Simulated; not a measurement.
# Geometry relaxation of SnH$_{2}$F (charge +1)

The run: geometry relaxation of SnH$_{2}$F, charge +1. Method and program: B3LYP/def2-SVP, RKS, core potentials def2-SVP.

The geometry comes from this level: PBE0-D4/def2-TZVP. Figures and captions count atoms from 1; the log counts them from 0 in places.

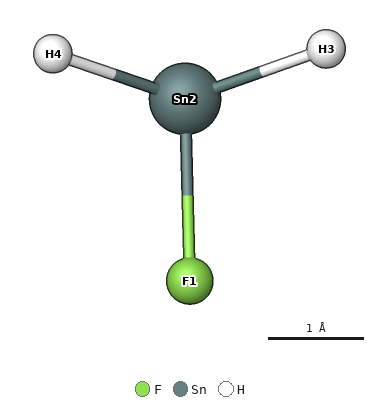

Fig. 1: The starting structure (ball-and-stick view, seen at a tilt; atoms are numbered from 1 in the order of the input). Sticks mark near contacts. Bond lengths as drawn: F–Sn 1.93 Å and H–Sn 1.73 Å.

## Input
```yaml
crystal:
  periodic: [false, false, false]
  atoms:
    - symbol: F
      position_ang: [-1.552600, -0.190000, 0.640700]
    - symbol: Sn
      position_ang: [0.028300, -0.242200, -0.468300]
    - symbol: H
      position_ang: [1.184100, -1.054400, 0.524100]
    - symbol: H
      position_ang: [0.395700, 1.426200, -0.716700]
basis:
  gaussian: {orbitals: def2-SVP}
total_charge: 1
hamiltonian: {xc: {name: B3LYP}}
relax: {}
```

Hardware: 1 thread of Intel Xeon @ 2.50GHz (Skylake/Cascade Lake), 32 GiB of memory available, shared host.

Run as:
```bash
dft run run.yaml --threads 1 --pin off --max-ram 3480MiB --events-out events.jsonl --progress --plain --runs-dir runs
```

## Log
```
The last accepted step is kept in runs//last_step.txt (removed where the run ends without a failure and the disk answers)
Functional definition: B3LYP
  name "B3LYP"
  parameter a0 = 0.2
  parameter ax = 0.72
  parameter ac = 0.81
  exchange = (1 - a0 - ax)*slater_x + ax*b88_x + a0*exact_x
  correlation = (1 - ac)*vwn_rpa_c + ac*lyp_c
623 factors; integrals over basis functions are off by at most 3.0e-4 eV
mean field evaluation 1: about -8557.0589 eV, gradient 8.8e1 eV
mean field evaluation 2: about -8310.1933 eV, gradient 2.3e2 eV
mean field evaluation 4: about -8570.6393 eV, gradient 7.3e0 eV
mean field evaluation 8: about -8570.8676 eV, gradient 2.0e-1 eV
mean field evaluation 16: about -8570.8677 eV, gradient 2.7e-5 eV
mean field -8570.86769639 eV, -314.9735782995 hartree, gradient 2.7e-5 eV, S^2 0.000000; 0 other end points of the search recorded, 0 dependent functions left out
the calculation of the forces begins
reference -8570.86789085 eV, -314.9735854457 hartree; 16, 16 occupied and 34, 34 virtual orbitals, 623 factors
relax step   1: F+E_penalty+E_count = -8570.86769639 eV  Δ(F+E_penalty+E_count) = +0.000e0 eV  max|allowed force component| = 2.298e0 eV/Å  Δτ_max = 0.0000 Å  (25 SCF iters, accepted)
these checks for a lower state are left out or cut short: starts, cluster_reference, orbital_swaps, neighbouring_geometries, increment
623 factors; integrals over basis functions are off by at most 3.2e-4 eV
mean field -8571.45545387 eV, -314.9951779886 hartree, gradient 8.2e-5 eV, S^2 0.000000; 0 other end points of the search recorded, 0 dependent functions left out
the calculation of the forces begins
reference -8571.45564857 eV, -314.9951851438 hartree; 16, 16 occupied and 34, 34 virtual orbitals, 623 factors
relax step   2: F+E_penalty+E_count = -8571.45545387 eV  Δ(F+E_penalty+E_count) = -5.878e-1 eV  max|allowed force component| = 1.484e0 eV/Å  Δτ_max = 0.1949 Å  (27 SCF iters, accepted)
these checks for a lower state are left out or cut short: starts, cluster_reference, orbital_swaps, neighbouring_geometries, increment
623 factors; integrals over basis functions are off by at most 3.2e-4 eV
mean field -8571.75608893 eV, -315.0062261234 hartree, gradient 1.1e-5 eV, S^2 0.000000; 0 other end points of the search recorded, 0 dependent functions left out
the calculation of the forces begins
reference -8571.75628353 eV, -315.0062332747 hartree; 16, 16 occupied and 34, 34 virtual orbitals, 623 factors
relax step   3: F+E_penalty+E_count = -8571.75608893 eV  Δ(F+E_penalty+E_count) = -3.006e-1 eV  max|allowed force component| = 6.137e-1 eV/Å  Δτ_max = 0.1959 Å  (25 SCF iters, accepted)
these checks for a lower state are left out or cut short: starts, cluster_reference, orbital_swaps, neighbouring_geometries, increment
623 factors; integrals over basis functions are off by at most 3.4e-4 eV
mean field evaluation 32: about -8571.7845 eV, gradient 1.2e-1 eV
mean field -8571.78456815 eV, -315.0072727153 hartree, gradient 4.2e-6 eV, S^2 0.000000; 0 other end points of the search recorded, 0 dependent functions left out
the calculation of the forces begins
reference -8571.78476183 eV, -315.0072798330 hartree; 16, 16 occupied and 34, 34 virtual orbitals, 623 factors
relax step   4: F+E_penalty+E_count = -8571.78456815 eV  Δ(F+E_penalty+E_count) = -2.848e-2 eV  max|allowed force component| = 9.368e-1 eV/Å  Δτ_max = 0.1145 Å  (25 SCF iters, accepted)
these checks for a lower state are left out or cut short: starts, cluster_reference, orbital_swaps, neighbouring_geometries, increment
623 factors; integrals over basis functions are off by at most 3.3e-4 eV
mean field -8571.80191816 eV, -315.0079103165 hartree, gradient 6.8e-5 eV, S^2 0.000000; 0 other end points of the search recorded, 0 dependent functions left out
the calculation of the forces begins
reference -8571.80211326 eV, -315.0079174860 hartree; 16, 16 occupied and 34, 34 virtual orbitals, 623 factors
relax step   5: F+E_penalty+E_count = -8571.80191816 eV  Δ(F+E_penalty+E_count) = -1.735e-2 eV  max|allowed force component| = 2.421e-1 eV/Å  Δτ_max = 0.0562 Å  (23 SCF iters, accepted)
these checks for a lower state are left out or cut short: starts, cluster_reference, orbital_swaps, neighbouring_geometries, increment
623 factors; integrals over basis functions are off by at most 3.4e-4 eV
mean field -8571.80798765 eV, -315.0081333660 hartree, gradient 6.2e-5 eV, S^2 0.000000; 0 other end points of the search recorded, 0 dependent functions left out
the calculation of the forces begins
reference -8571.80818242 eV, -315.0081405237 hartree; 16, 16 occupied and 34, 34 virtual orbitals, 623 factors
relax step   6: F+E_penalty+E_count = -8571.80798765 eV  Δ(F+E_penalty+E_count) = -6.069e-3 eV  max|allowed force component| = 6.226e-3 eV/Å  Δτ_max = 0.0192 Å  (22 SCF iters, accepted)
```

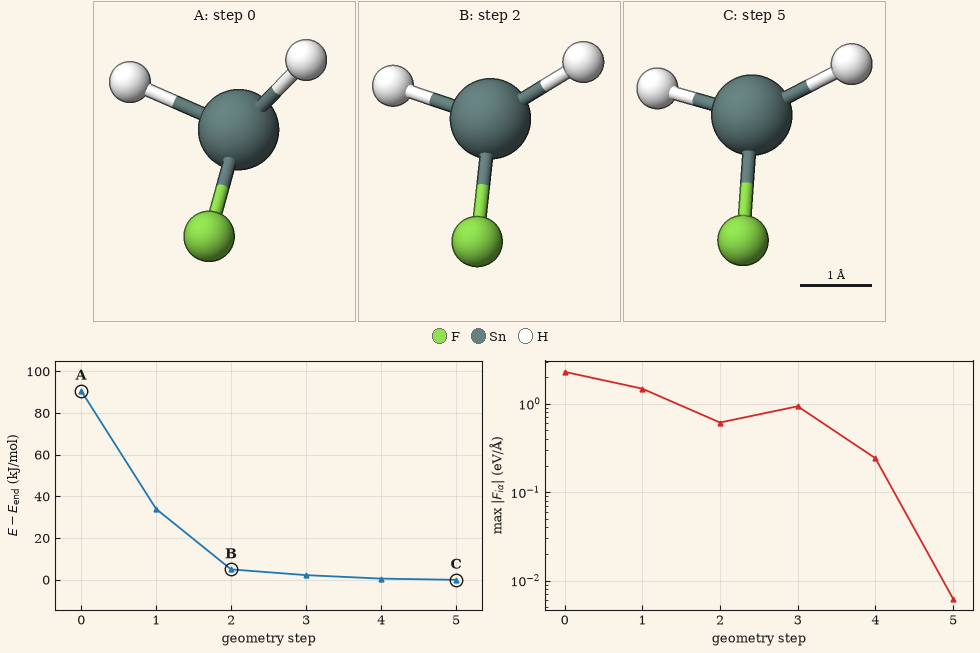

Fig. 2: Frames of the relaxation (ball-and-stick view, seen at a tilt) above the curves, on which the letters mark them (the first geometry is step 0 here and step 1 in the log).

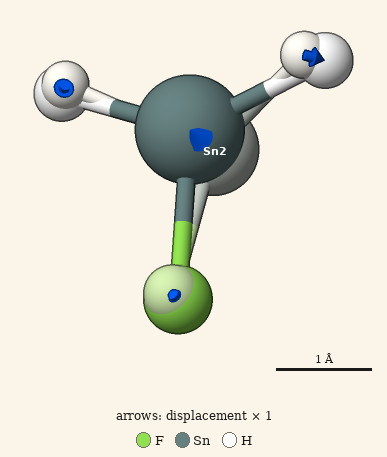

Fig. 3: Start (faint) and end (solid) with the displacements as blue arrows, at true length (ball-and-stick view, seen at a tilt). The two geometries are laid on each other by the best rigid fit. Sn2 moves most after the best rigid fit: 0.50 Å. Largest moves by element: Sn 0.50 Å, H 0.24 Å, F 0.12 Å. Distances before and after: Sn2–H3 1.726 → 1.696 Å, F1–Sn2 1.932 → 1.902 Å. Among the angles that change: H3–Sn2–H4 113.3° → 139.3°, F1–Sn2–H3 103.3° → 110.3°. The energy falls by 90.7 kJ/mol in 5 geometry steps. Largest force component: 2.3 eV/Å at the start, 0.0062 eV/Å at the end. (Atoms are counted from 1 in the order of the input.)

```
623 factors; integrals over basis functions are off by at most 3.4e-4 eV
mean field -8571.80798765 eV, -315.0081333660 hartree, gradient 6.2e-5 eV, S^2 0.000000; 1 other end points of the search recorded, 0 dependent functions left out
the calculation of the forces begins
reference -8571.80818242 eV, -315.0081405237 hartree; 16, 16 occupied and 34, 34 virtual orbitals, 623 factors
Total energy: -8571.80818242 eV, -315.0081405237 hartree
Atom 0 at    -1.598493    -0.250518     0.548887 Å, force     0.000983     0.000217    -0.000338 eV/Å
Atom 1 at     0.183012     0.009617    -0.063140 Å, force    -0.006226    -0.001091     0.002070 eV/Å
Atom 2 at     1.170182    -1.277455     0.431157 Å, force     0.002479     0.000965    -0.001136 eV/Å
Atom 3 at     0.300799     1.457957    -0.937104 Å, force     0.002763    -0.000091    -0.000595 eV/Å
Dipole moment:     0.768012     0.112157    -0.263844 e Å
```

## Trajectory as extended XYZ (Å, eV, eV/Å), 6 frames, from step=1 to step=6
```
4
Properties=species:S:1:pos:R:3:forces:R:3 step=1 energy=-8570.86770
F    -1.5526   -0.1900    0.6407    0.1904  -0.3252  -0.7713
Sn    0.0283   -0.2422   -0.4683    0.2252   1.2204   2.2982
H     1.1841   -1.0544    0.5241   -0.0911  -0.8151  -0.5797
H     0.3957    1.4262   -0.7167   -0.3245  -0.0801  -0.9472
4
Properties=species:S:1:pos:R:3:forces:R:3 step=2 energy=-8571.45545
F    -1.5963   -0.2178    0.6129    0.2193  -0.1796  -0.4986
Sn    0.0845   -0.1448   -0.3092    0.1407   0.7870   1.4836
H     1.2006   -1.1608    0.4942   -0.1363  -0.4409  -0.4239
H     0.3667    1.4629   -0.8182   -0.2237  -0.1665  -0.5612
4
Properties=species:S:1:pos:R:3:forces:R:3 step=3 energy=-8571.75609
F    -1.6157   -0.2417    0.5773    0.2678  -0.0372  -0.2446
Sn    0.1425   -0.0466   -0.1498   -0.1829   0.2473   0.6137
H     1.1901   -1.2257    0.4463    0.0142  -0.2838  -0.0951
H     0.3385    1.4536   -0.8939   -0.0990   0.0737  -0.2739
4
Properties=species:S:1:pos:R:3:forces:R:3 step=4 energy=-8571.78457
F    -1.5492   -0.2424    0.5336   -0.9368  -0.1371   0.3214
Sn    0.2030    0.0116   -0.0719    0.6508   0.0985  -0.2157
H     1.1367   -1.2859    0.4449    0.1888  -0.1253   0.0195
H     0.2650    1.4563   -0.9268    0.0972   0.1638  -0.1252
4
Properties=species:S:1:pos:R:3:forces:R:3 step=5 energy=-8571.80192
F    -1.6022   -0.2511    0.5501   -0.0547  -0.0081   0.0185
Sn    0.1774    0.0086   -0.0614    0.2294   0.0356  -0.0784
H     1.1799   -1.2926    0.4377   -0.1596   0.2146  -0.0844
H     0.3004    1.4747   -0.9466   -0.0151  -0.2421   0.1442
4
Properties=species:S:1:pos:R:3:forces:R:3 step=6 energy=-8571.80799
F    -1.5985   -0.2505    0.5489    0.0010   0.0002  -0.0003
Sn    0.1830    0.0096   -0.0631   -0.0062  -0.0011   0.0021
H     1.1702   -1.2775    0.4312    0.0025   0.0010  -0.0011
H     0.3008    1.4580   -0.9371    0.0028  -0.0001  -0.0006
```

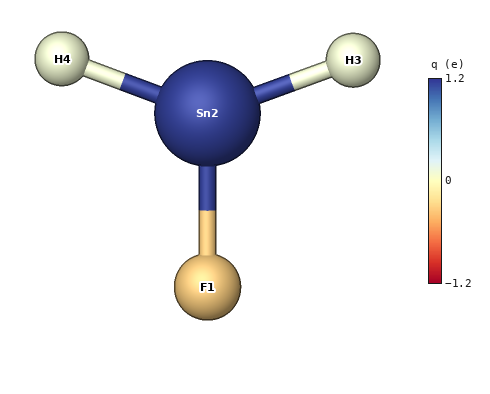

Fig. 4: Mulliken charges, as the colour of each atom (ball-and-stick view, seen on its broad side; atoms are numbered from 1 in the order of the input). By element: F −0.32, Sn +1.15 and H +0.09 e.

## Key numbers

- outcome: converged
- total energy: −315.008141 hartree
- basis functions: 50
- largest force: 0.007 eV/Å
- SCF solution under orbital rotations: stable
- wall time: 12 s
- peak memory: 0.12 GiB
